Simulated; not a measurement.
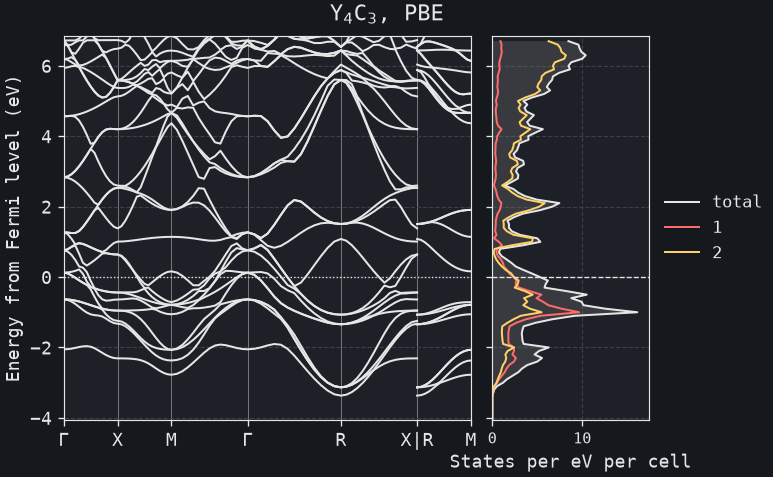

Band structure and density of states. Energies are counted from the Fermi level. The partial curves are projected on Löwdin-orthogonalised atomic shells.

Calculation on Y₄C₃, space group Pm-3m (No. 221), 7 atoms in the cell; a = 5.07 Å, b = 5.07 Å, c = 5.07 Å, α = 90.00°, β = 90.00°, γ = 90.00°.

Level of theory: DFT PBE, scalar-relativistic, plane waves, PAW, no spin polarisation, 8×8×8 k mesh, 420 eV cutoff.

Question: The numbered curves are projections. Which is which? The candidates: C 2p, Y 4d.

Answer: 1 is C 2p; 2 is Y 4d.

Question: Is there a gap at the Fermi level?

Answer: A metal: 6 bands cross the Fermi level along this path.

The structure is an invented one, so it need not be a known or stable phase. The starting guess was a poor one.

Run time: the PBE single point behind this (7 atoms in its input) needed 61 s (wall time) on one thread of Intel Xeon Platinum 8375C (Ice Lake), with a peak memory of 0.58 GiB. The host was shared, so the time is rough. The program was a development build.
